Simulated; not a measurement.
**Run report: CH8O2Si, molecular dynamics (part 1 of 5)**

CH8O2Si, computed with RKS PBE-D4/def2-SVP.

It belongs to a series of runs on one base structure; here: dynamics from the highest image of the converged band. Figures and captions count atoms from 1; the log counts them from 0 in places.

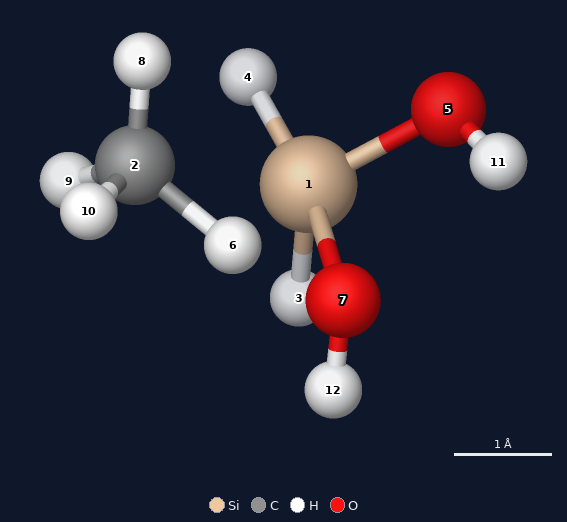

*The structure as given in the input (ball-and-stick view, seen at a tilt; atoms are numbered from 1 in the order of the input).*

Bond lengths as drawn: C–H 1.11 to 1.35 Å, H–O 0.98 Å, H–Si 1.51 Å and O–Si 1.68 to 1.97 Å.

The input
```yaml
crystal:
  periodic: [false, false, false]
  atoms:
    - { symbol: Si, position_ang: [-0.695295, 0.539474, 0.238447] }
    - { symbol: C, position_ang: [0.453954, -1.346269, 0.325902] }
    - { symbol: H, position_ang: [-1.801379, 0.469248, -0.792644] }
    - { symbol: H, position_ang: [-1.364893, 0.001262, 1.481941] }
    - { symbol: O, position_ang: [-0.167265, 1.991545, 0.905507] }
    - { symbol: H, position_ang: [0.697392, -0.376538, -0.582748] }
    - { symbol: O, position_ang: [0.643954, 0.757534, -1.188245] }
    - { symbol: H, position_ang: [0.835738, -1.255064, 1.360192] }
    - { symbol: H, position_ang: [-0.454576, -1.980168, 0.313668] }
    - { symbol: H, position_ang: [1.226499, -1.901502, -0.258488] }
    - { symbol: H, position_ang: [0.403098, 2.451386, 0.260251] }
    - { symbol: H, position_ang: [0.222774, 0.649191, -2.063781] }
basis:
  gaussian: { orbitals: def2-SVP }
hamiltonian:
  xc: pbe
  dispersion: d4
md:
  timestep: 0.5
  n_steps: 200
  ensemble: nve
  temperature: 100.0
  initial_velocities: maxwell_boltzmann
  seed: 8693
```

Run on 2 threads of Intel Xeon (Sapphire Rapids), 16 GiB of memory available, shared host.

Run as:
```bash
dft run input.yaml --threads 2 --pin off --max-ram 3072MiB --backend cpu --events-out ev --progress --plain --runs-dir out
```

The program's output
```
Engine: dft, x86_64-unknown-linux-gnu
Functional definition: PBE
  parameter kappa = 0.804
  parameter beta = 0.06672455060314922
  exchange = pbe_x(kappa = kappa, mu = beta*pi^2/3)
  correlation = pbe_c(beta = beta)
1104 factors; their error is unknown
mean field evaluation 1: about -13109.1521 eV, gradient 8.1e1 eV
mean field evaluation 2: about -13072.5950 eV, gradient 1.5e2 eV
mean field evaluation 4: about -13121.7182 eV, gradient 1.0e1 eV
mean field evaluation 8: about -13121.9759 eV, gradient 3.4e-1 eV
mean field evaluation 16: about -13121.9219 eV, gradient 8.7e-5 eV
mean field -13121.92194257 eV, -482.2217370311 hartree, gradient 3.0e-5 eV, S^2 0.000000; 0 other end points of the search recorded, 0 dependent functions left out
the calculation of the forces begins
reference -13121.92197822 eV, -482.2217383414 hartree; 22, 22 occupied and 78, 78 virtual orbitals, 1104 factors
md step     0: t =     0.00 fs  T =   100.0 K  F+E_penalty+E_count = -13122.12500988 eV  E_kin = 0.129260 eV  conserved = -13121.99574988 eV  (27 SCF iters)
these checks for a lower state are left out or cut short: starts, cluster_reference, orbital_swaps, neighbouring_geometries, increment
1104 factors; their error is unknown
mean field -13121.91905240 eV, -482.2216308197 hartree, gradient 1.6e-5 eV, S^2 0.000000; 0 other end points of the search recorded, 0 dependent functions left out
the calculation of the forces begins
reference -13121.91908804 eV, -482.2216321293 hartree; 22, 22 occupied and 78, 78 virtual orbitals, 1104 factors
md step     1: t =     0.50 fs  T =    97.8 K  F+E_penalty+E_count = -13122.12212398 eV  E_kin = 0.126415 eV  conserved = -13121.99570926 eV  (30 SCF iters)
[... from here on the SCF iterations and repeated set-up lines of each step are left out, up to the last step ...]
md step     2: t =     1.00 fs  T =    91.7 K  F+E_penalty+E_count = -13122.11416652 eV  E_kin = 0.118578 eV  conserved = -13121.99558848 eV  (32 SCF iters)
md step     3: t =     1.50 fs  T =    83.3 K  F+E_penalty+E_count = -13122.10304149 eV  E_kin = 0.107618 eV  conserved = -13121.99542377 eV  (32 SCF iters)
md step     4: t =     2.00 fs  T =    74.3 K  F+E_penalty+E_count = -13122.09133091 eV  E_kin = 0.096063 eV  conserved = -13121.99526812 eV  (31 SCF iters)
md step     5: t =     2.50 fs  T =    66.8 K  F+E_penalty+E_count = -13122.08146687 eV  E_kin = 0.086295 eV  conserved = -13121.99517217 eV  (31 SCF iters)
md step     6: t =     3.00 fs  T =    61.7 K  F+E_penalty+E_count = -13122.07495650 eV  E_kin = 0.079795 eV  conserved = -13121.99516134 eV  (31 SCF iters)
md step     7: t =     3.50 fs  T =    59.4 K  F+E_penalty+E_count = -13122.07199307 eV  E_kin = 0.076768 eV  conserved = -13121.99522515 eV  (32 SCF iters)
md step     8: t =     4.00 fs  T =    59.0 K  F+E_penalty+E_count = -13122.07160757 eV  E_kin = 0.076282 eV  conserved = -13121.99532553 eV  (31 SCF iters)
md step     9: t =     4.50 fs  T =    59.4 K  F+E_penalty+E_count = -13122.07224659 eV  E_kin = 0.076830 eV  conserved = -13121.99541673 eV  (32 SCF iters)
md step    10: t =     5.00 fs  T =    59.6 K  F+E_penalty+E_count = -13122.07247632 eV  E_kin = 0.077011 eV  conserved = -13121.99546544 eV  (32 SCF iters)
md step    11: t =     5.50 fs  T =    58.8 K  F+E_penalty+E_count = -13122.07150407 eV  E_kin = 0.076043 eV  conserved = -13121.99546133 eV  (32 SCF iters)
md step    12: t =     6.00 fs  T =    57.2 K  F+E_penalty+E_count = -13122.06935297 eV  E_kin = 0.073937 eV  conserved = -13121.99541565 eV  (32 SCF iters)
md step    13: t =     6.50 fs  T =    55.2 K  F+E_penalty+E_count = -13122.06670567 eV  E_kin = 0.071355 eV  conserved = -13121.99535066 eV  (32 SCF iters)
md step    14: t =     7.00 fs  T =    53.6 K  F+E_penalty+E_count = -13122.06455927 eV  E_kin = 0.069269 eV  conserved = -13121.99529046 eV  (32 SCF iters)
md step    15: t =     7.50 fs  T =    53.1 K  F+E_penalty+E_count = -13122.06385306 eV  E_kin = 0.068601 eV  conserved = -13121.99525182 eV  (32 SCF iters)
md step    16: t =     8.00 fs  T =    54.1 K  F+E_penalty+E_count = -13122.06520142 eV  E_kin = 0.069961 eV  conserved = -13121.99524081 eV  (31 SCF iters)
md step    17: t =     8.50 fs  T =    56.9 K  F+E_penalty+E_count = -13122.06879164 eV  E_kin = 0.073539 eV  conserved = -13121.99525279 eV  (29 SCF iters)
md step    18: t =     9.00 fs  T =    61.2 K  F+E_penalty+E_count = -13122.07444357 eV  E_kin = 0.079166 eV  conserved = -13121.99527760 eV  (31 SCF iters)
md step    19: t =     9.50 fs  T =    66.9 K  F+E_penalty+E_count = -13122.08177087 eV  E_kin = 0.086467 eV  conserved = -13121.99530417 eV  (30 SCF iters)
md step    20: t =    10.00 fs  T =    73.5 K  F+E_penalty+E_count = -13122.09036624 eV  E_kin = 0.095044 eV  conserved = -13121.99532260 eV  (31 SCF iters)
md step    21: t =    10.50 fs  T =    80.9 K  F+E_penalty+E_count = -13122.09995473 eV  E_kin = 0.104627 eV  conserved = -13121.99532732 eV  (32 SCF iters)
md step    22: t =    11.00 fs  T =    89.1 K  F+E_penalty+E_count = -13122.11048953 eV  E_kin = 0.115175 eV  conserved = -13121.99531494 eV  (32 SCF iters)
md step    23: t =    11.50 fs  T =    98.2 K  F+E_penalty+E_count = -13122.12221465 eV  E_kin = 0.126932 eV  conserved = -13121.99528233 eV  (30 SCF iters)
md step    24: t =    12.00 fs  T =   108.7 K  F+E_penalty+E_count = -13122.13571327 eV  E_kin = 0.140484 eV  conserved = -13121.99522949 eV  (31 SCF iters)
md step    25: t =    12.50 fs  T =   121.3 K  F+E_penalty+E_count = -13122.15190226 eV  E_kin = 0.156736 eV  conserved = -13121.99516663 eV  (31 SCF iters)
md step    26: t =    13.00 fs  T =   136.7 K  F+E_penalty+E_count = -13122.17187246 eV  E_kin = 0.176752 eV  conserved = -13121.99512052 eV  (31 SCF iters)
md step    27: t =    13.50 fs  T =   155.8 K  F+E_penalty+E_count = -13122.19648593 eV  E_kin = 0.201353 eV  conserved = -13121.99513324 eV  (31 SCF iters)
md step    28: t =    14.00 fs  T =   178.3 K  F+E_penalty+E_count = -13122.22576321 eV  E_kin = 0.230516 eV  conserved = -13121.99524729 eV  (31 SCF iters)
md step    29: t =    14.50 fs  T =   203.3 K  F+E_penalty+E_count = -13122.25828547 eV  E_kin = 0.262805 eV  conserved = -13121.99548088 eV  (31 SCF iters)
md step    30: t =    15.00 fs  T =   228.4 K  F+E_penalty+E_count = -13122.29098238 eV  E_kin = 0.295181 eV  conserved = -13121.99580171 eV  (30 SCF iters)
md step    31: t =    15.50 fs  T =   250.3 K  F+E_penalty+E_count = -13122.31968980 eV  E_kin = 0.323582 eV  conserved = -13121.99610821 eV  (30 SCF iters)
md step    32: t =    16.00 fs  T =   266.5 K  F+E_penalty+E_count = -13122.34069789 eV  E_kin = 0.344456 eV  conserved = -13121.99624209 eV  (30 SCF iters)
md step    33: t =    16.50 fs  T =   276.2 K  F+E_penalty+E_count = -13122.35304648 eV  E_kin = 0.356987 eV  conserved = -13121.99605912 eV  (30 SCF iters, 3 dispersion substeps)
md step    34: t =    17.00 fs  T =   282.3 K  F+E_penalty+E_count = -13122.36048589 eV  E_kin = 0.364931 eV  conserved = -13121.99555468 eV  (30 SCF iters, 3 dispersion substeps)
md step    35: t =    17.50 fs  T =   291.1 K  F+E_penalty+E_count = -13122.37122661 eV  E_kin = 0.376252 eV  conserved = -13121.99497435 eV  (29 SCF iters, 3 dispersion substeps)
md step    36: t =    18.00 fs  T =   309.0 K  F+E_penalty+E_count = -13122.39415361 eV  E_kin = 0.399441 eV  conserved = -13121.99471219 eV  (28 SCF iters, 3 dispersion substeps)
md step    37: t =    18.50 fs  T =   339.0 K  F+E_penalty+E_count = -13122.43314985 eV  E_kin = 0.438160 eV  conserved = -13121.99498949 eV  (28 SCF iters, 3 dispersion substeps)
md step    38: t =    19.00 fs  T =   377.9 K  F+E_penalty+E_count = -13122.48404774 eV  E_kin = 0.488413 eV  conserved = -13121.99563509 eV  (28 SCF iters, 3 dispersion substeps)
md step    39: t =    19.50 fs  T =   418.5 K  F+E_penalty+E_count = -13122.53714905 eV  E_kin = 0.540900 eV  conserved = -13121.99624891 eV  (29 SCF iters, 3 dispersion substeps)
md step    40: t =    20.00 fs  T =   453.8 K  F+E_penalty+E_count = -13122.58305842 eV  E_kin = 0.586519 eV  conserved = -13121.99653959 eV  (29 SCF iters, 3 dispersion substeps)
md step    41: t =    20.50 fs  T =   480.1 K  F+E_penalty+E_count = -13122.61710382 eV  E_kin = 0.620633 eV  conserved = -13121.99647113 eV  (29 SCF iters, 3 dispersion substeps)
md step    42: t =    21.00 fs  T =   498.2 K  F+E_penalty+E_count = -13122.64009829 eV  E_kin = 0.643925 eV  conserved = -13121.99617290 eV  (29 SCF iters, 3 dispersion substeps)
md step    43: t =    21.50 fs  T =   511.2 K  F+E_penalty+E_count = -13122.65654550 eV  E_kin = 0.660747 eV  conserved = -13121.99579803 eV  (29 SCF iters, 3 dispersion substeps)
md step    44: t =    22.00 fs  T =   523.6 K  F+E_penalty+E_count = -13122.67231579 eV  E_kin = 0.676862 eV  conserved = -13121.99545335 eV  (29 SCF iters, 3 dispersion substeps)
md step    45: t =    22.50 fs  T =   539.8 K  F+E_penalty+E_count = -13122.69291269 eV  E_kin = 0.697712 eV  conserved = -13121.99520021 eV  (29 SCF iters, 3 dispersion substeps)
md step    46: t =    23.00 fs  T =   562.7 K  F+E_penalty+E_count = -13122.72241019 eV  E_kin = 0.727329 eV  conserved = -13121.99508123 eV  (29 SCF iters, 3 dispersion substeps)
md step    47: t =    23.50 fs  T =   593.8 K  F+E_penalty+E_count = -13122.76270157 eV  E_kin = 0.767560 eV  conserved = -13121.99514162 eV  (29 SCF iters, 3 dispersion substeps)
md step    48: t =    24.00 fs  T =   632.3 K  F+E_penalty+E_count = -13122.81277768 eV  E_kin = 0.817352 eV  conserved = -13121.99542526 eV  (29 SCF iters, 3 dispersion substeps)
md step    49: t =    24.50 fs  T =   674.8 K  F+E_penalty+E_count = -13122.86812417 eV  E_kin = 0.872187 eV  conserved = -13121.99593720 eV  (29 SCF iters, 3 dispersion substeps)
md step    50: t =    25.00 fs  T =   715.0 K  F+E_penalty+E_count = -13122.92081390 eV  E_kin = 0.924237 eV  conserved = -13121.99657705 eV  (29 SCF iters, 3 dispersion substeps)
md step    51: t =    25.50 fs  T =   745.9 K  F+E_penalty+E_count = -13122.96126135 eV  E_kin = 0.964181 eV  conserved = -13121.99708026 eV  (29 SCF iters, 3 dispersion substeps)
md step    52: t =    26.00 fs  T =   762.3 K  F+E_penalty+E_count = -13122.98236802 eV  E_kin = 0.985299 eV  conserved = -13121.99706918 eV  (29 SCF iters, 3 dispersion substeps)
md step    53: t =    26.50 fs  T =   764.9 K  F+E_penalty+E_count = -13122.98504041 eV  E_kin = 0.988713 eV  conserved = -13121.99632720 eV  (29 SCF iters, 3 dispersion substeps)
md step    54: t =    27.00 fs  T =   762.6 K  F+E_penalty+E_count = -13122.98086998 eV  E_kin = 0.985674 eV  conserved = -13121.99519585 eV  (29 SCF iters, 3 dispersion substeps)
md step    55: t =    27.50 fs  T =   767.5 K  F+E_penalty+E_count = -13122.98665585 eV  E_kin = 0.992117 eV  conserved = -13121.99453904 eV  (28 SCF iters, 3 dispersion substeps)
md step    56: t =    28.00 fs  T =   786.8 K  F+E_penalty+E_count = -13123.01197719 eV  E_kin = 1.017037 eV  conserved = -13121.99494065 eV  (28 SCF iters, 3 dispersion substeps)
md step    57: t =    28.50 fs  T =   816.2 K  F+E_penalty+E_count = -13123.05104872 eV  E_kin = 1.055017 eV  conserved = -13121.99603210 eV  (29 SCF iters, 3 dispersion substeps)
md step    58: t =    29.00 fs  T =   844.0 K  F+E_penalty+E_count = -13123.08786839 eV  E_kin = 1.090935 eV  conserved = -13121.99693326 eV  (29 SCF iters, 3 dispersion substeps)
md step    59: t =    29.50 fs  T =   860.0 K  F+E_penalty+E_count = -13123.10877952 eV  E_kin = 1.111638 eV  conserved = -13121.99714133 eV  (28 SCF iters, 3 dispersion substeps)
md step    60: t =    30.00 fs  T =   861.4 K  F+E_penalty+E_count = -13123.11019225 eV  E_kin = 1.113440 eV  conserved = -13121.99675271 eV  (29 SCF iters, 3 dispersion substeps)
md step    61: t =    30.50 fs  T =   852.2 K  F+E_penalty+E_count = -13123.09769750 eV  E_kin = 1.101580 eV  conserved = -13121.99611756 eV  (28 SCF iters, 3 dispersion substeps)
md step    62: t =    31.00 fs  T =   839.8 K  F+E_penalty+E_count = -13123.08104549 eV  E_kin = 1.085523 eV  conserved = -13121.99552237 eV  (28 SCF iters, 3 dispersion substeps)
md step    63: t =    31.50 fs  T =   831.3 K  F+E_penalty+E_count = -13123.06967214 eV  E_kin = 1.074562 eV  conserved = -13121.99511024 eV  (28 SCF iters, 3 dispersion substeps)
md step    64: t =    32.00 fs  T =   831.9 K  F+E_penalty+E_count = -13123.07023683 eV  E_kin = 1.075303 eV  conserved = -13121.99493373 eV  (28 SCF iters, 3 dispersion substeps)
md step    65: t =    32.50 fs  T =   843.7 K  F+E_penalty+E_count = -13123.08561252 eV  E_kin = 1.090602 eV  conserved = -13121.99501101 eV  (29 SCF iters, 3 dispersion substeps)
md step    66: t =    33.00 fs  T =   865.8 K  F+E_penalty+E_count = -13123.11452773 eV  E_kin = 1.119183 eV  conserved = -13121.99534522 eV  (28 SCF iters, 3 dispersion substeps)
md step    67: t =    33.50 fs  T =   894.1 K  F+E_penalty+E_count = -13123.15156973 eV  E_kin = 1.155666 eV  conserved = -13121.99590362 eV  (28 SCF iters, 3 dispersion substeps)
md step    68: t =    34.00 fs  T =   921.6 K  F+E_penalty+E_count = -13123.18785855 eV  E_kin = 1.191291 eV  conserved = -13121.99656766 eV  (28 SCF iters, 3 dispersion substeps)
md step    69: t =    34.50 fs  T =   940.8 K  F+E_penalty+E_count = -13123.21310776 eV  E_kin = 1.216022 eV  conserved = -13121.99708579 eV  (28 SCF iters, 3 dispersion substeps)
md step    70: t =    35.00 fs  T =   945.8 K  F+E_penalty+E_count = -13123.21965362 eV  E_kin = 1.222548 eV  conserved = -13121.99710600 eV  (28 SCF iters, 3 dispersion substeps)
md step    71: t =    35.50 fs  T =   937.1 K  F+E_penalty+E_count = -13123.20769700 eV  E_kin = 1.211297 eV  conserved = -13121.99639986 eV  (29 SCF iters, 3 dispersion substeps)
md step    72: t =    36.00 fs  T =   923.0 K  F+E_penalty+E_count = -13123.18826231 eV  E_kin = 1.193034 eV  conserved = -13121.99522820 eV  (29 SCF iters, 3 dispersion substeps)
md step    73: t =    36.50 fs  T =   916.3 K  F+E_penalty+E_count = -13123.17885558 eV  E_kin = 1.184460 eV  conserved = -13121.99439508 eV  (28 SCF iters, 3 dispersion substeps)
md step    74: t =    37.00 fs  T =   926.1 K  F+E_penalty+E_count = -13123.19168900 eV  E_kin = 1.197099 eV  conserved = -13121.99458991 eV  (28 SCF iters, 3 dispersion substeps)
md step    75: t =    37.50 fs  T =   950.3 K  F+E_penalty+E_count = -13123.22395038 eV  E_kin = 1.228316 eV  conserved = -13121.99563479 eV  (28 SCF iters, 3 dispersion substeps)
md step    76: t =    38.00 fs  T =   977.5 K  F+E_penalty+E_count = -13123.26026870 eV  E_kin = 1.263566 eV  conserved = -13121.99670247 eV  (28 SCF iters, 3 dispersion substeps)
md step    77: t =    38.50 fs  T =   995.9 K  F+E_penalty+E_count = -13123.28448866 eV  E_kin = 1.287318 eV  conserved = -13121.99717105 eV  (28 SCF iters, 3 dispersion substeps)
md step    78: t =    39.00 fs  T =   999.6 K  F+E_penalty+E_count = -13123.28903638 eV  E_kin = 1.292038 eV  conserved = -13121.99699800 eV  (27 SCF iters, 3 dispersion substeps)
md step    79: t =    39.50 fs  T =   990.0 K  F+E_penalty+E_count = -13123.27611726 eV  E_kin = 1.279652 eV  conserved = -13121.99646482 eV  (28 SCF iters, 3 dispersion substeps)
md step    80: t =    40.00 fs  T =   973.2 K  F+E_penalty+E_count = -13123.25381272 eV  E_kin = 1.257959 eV  conserved = -13121.99585336 eV  (28 SCF iters, 3 dispersion substeps)
md step    81: t =    40.50 fs  T =   956.5 K  F+E_penalty+E_count = -13123.23175632 eV  E_kin = 1.236425 eV  conserved = -13121.99533173 eV  (28 SCF iters, 3 dispersion substeps)
md step    82: t =    41.00 fs  T =   946.4 K  F+E_penalty+E_count = -13123.21831105 eV  E_kin = 1.223321 eV  conserved = -13121.99498966 eV  (28 SCF iters, 3 dispersion substeps)
md step    83: t =    41.50 fs  T =   947.0 K  F+E_penalty+E_count = -13123.21898124 eV  E_kin = 1.224097 eV  conserved = -13121.99488422 eV  (28 SCF iters, 3 dispersion substeps)
md step    84: t =    42.00 fs  T =   959.6 K  F+E_penalty+E_count = -13123.23541230 eV  E_kin = 1.240355 eV  conserved = -13121.99505702 eV  (29 SCF iters, 3 dispersion substeps)
md step    85: t =    42.50 fs  T =   981.9 K  F+E_penalty+E_count = -13123.26475586 eV  E_kin = 1.269244 eV  conserved = -13121.99551214 eV  (29 SCF iters, 3 dispersion substeps)
md step    86: t =    43.00 fs  T =  1008.5 K  F+E_penalty+E_count = -13123.29973927 eV  E_kin = 1.303573 eV  conserved = -13121.99616592 eV  (29 SCF iters, 3 dispersion substeps)
md step    87: t =    43.50 fs  T =  1031.5 K  F+E_penalty+E_count = -13123.33017307 eV  E_kin = 1.333379 eV  conserved = -13121.99679437 eV  (28 SCF iters, 3 dispersion substeps)
md step    88: t =    44.00 fs  T =  1044.1 K  F+E_penalty+E_count = -13123.34658575 eV  E_kin = 1.349542 eV  conserved = -13121.99704373 eV  (28 SCF iters, 3 dispersion substeps)
md step    89: t =    44.50 fs  T =  1043.6 K  F+E_penalty+E_count = -13123.34556767 eV  E_kin = 1.348947 eV  conserved = -13121.99662031 eV  (29 SCF iters, 3 dispersion substeps)
md step    90: t =    45.00 fs  T =  1035.3 K  F+E_penalty+E_count = -13123.33381869 eV  E_kin = 1.338175 eV  conserved = -13121.99564347 eV  (28 SCF iters, 3 dispersion substeps)
md step    91: t =    45.50 fs  T =  1029.8 K  F+E_penalty+E_count = -13123.32593022 eV  E_kin = 1.331145 eV  conserved = -13121.99478541 eV  (28 SCF iters, 3 dispersion substeps)
md step    92: t =    46.00 fs  T =  1036.5 K  F+E_penalty+E_count = -13123.33450636 eV  E_kin = 1.339763 eV  conserved = -13121.99474363 eV  (28 SCF iters, 3 dispersion substeps)
md step    93: t =    46.50 fs  T =  1055.9 K  F+E_penalty+E_count = -13123.36029989 eV  E_kin = 1.364806 eV  conserved = -13121.99549382 eV  (28 SCF iters, 3 dispersion substeps)
md step    94: t =    47.00 fs  T =  1080.1 K  F+E_penalty+E_count = -13123.39247550 eV  E_kin = 1.396112 eV  conserved = -13121.99636339 eV  (29 SCF iters, 3 dispersion substeps)
md step    95: t =    47.50 fs  T =  1099.5 K  F+E_penalty+E_count = -13123.41804293 eV  E_kin = 1.421247 eV  conserved = -13121.99679597 eV  (29 SCF iters, 3 dispersion substeps)
md step    96: t =    48.00 fs  T =  1108.9 K  F+E_penalty+E_count = -13123.43011100 eV  E_kin = 1.433372 eV  conserved = -13121.99673863 eV  (28 SCF iters, 3 dispersion substeps)
md step    97: t =    48.50 fs  T =  1108.4 K  F+E_penalty+E_count = -13123.42918936 eV  E_kin = 1.432781 eV  conserved = -13121.99640851 eV  (29 SCF iters, 3 dispersion substeps)
md step    98: t =    49.00 fs  T =  1101.9 K  F+E_penalty+E_count = -13123.42025023 eV  E_kin = 1.424252 eV  conserved = -13121.99599815 eV  (29 SCF iters, 3 dispersion substeps)
md step    99: t =    49.50 fs  T =  1094.1 K  F+E_penalty+E_count = -13123.40977547 eV  E_kin = 1.414172 eV  conserved = -13121.99560377 eV  (29 SCF iters, 3 dispersion substeps)
md step   100: t =    50.00 fs  T =  1089.9 K  F+E_penalty+E_count = -13123.40407667 eV  E_kin = 1.408791 eV  conserved = -13121.99528598 eV  (30 SCF iters, 3 dispersion substeps)
md step   101: t =    50.50 fs  T =  1093.2 K  F+E_penalty+E_count = -13123.40818837 eV  E_kin = 1.413072 eV  conserved = -13121.99511599 eV  (29 SCF iters, 3 dispersion substeps)
md step   102: t =    51.00 fs  T =  1105.9 K  F+E_penalty+E_count = -13123.42469174 eV  E_kin = 1.429522 eV  conserved = -13121.99516958 eV  (29 SCF iters, 3 dispersion substeps)
md step   103: t =    51.50 fs  T =  1127.2 K  F+E_penalty+E_count = -13123.45255580 eV  E_kin = 1.457068 eV  conserved = -13121.99548805 eV  (29 SCF iters, 3 dispersion substeps)
md step   104: t =    52.00 fs  T =  1153.2 K  F+E_penalty+E_count = -13123.48659735 eV  E_kin = 1.490573 eV  conserved = -13121.99602432 eV  (29 SCF iters, 3 dispersion substeps)
md step   105: t =    52.50 fs  T =  1177.3 K  F+E_penalty+E_count = -13123.51836126 eV  E_kin = 1.521763 eV  conserved = -13121.99659814 eV  (29 SCF iters, 3 dispersion substeps)
```

Run time: the PBE-D4/def2-SVP dynamics run behind this (12 atoms in its input) took 3.8 min of wall time on 2 threads of Intel Xeon Platinum 8488C (Sapphire Rapids). The machine was shared, and the program was a development build.
